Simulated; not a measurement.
```xyz
7
charge 1, multiplicity 2
Si   -0.6671   -0.6415   -0.6421
In    0.8308    0.8376    0.8405
H    -2.1199   -0.3711   -0.4636
H    -0.4320   -2.0833   -0.3459
H    -0.3380   -0.4255   -2.0800
H     0.1791    2.0621    1.8720
H     2.5471    0.6218    0.8191
```

Geometry: the geometry of the neutral molecule.

What structure does this define?

Formula H₅InSi⁺. It is an open-shell species. Coordination: 1 Si tetrahedral; 1 In trigonal planar.

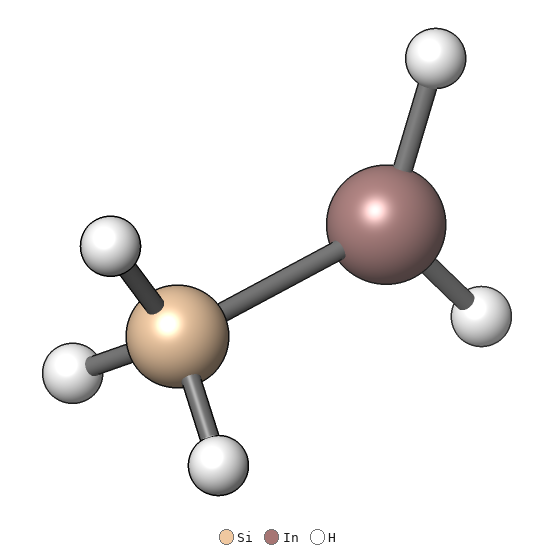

Figure made from data computed with an electronic-structure code.
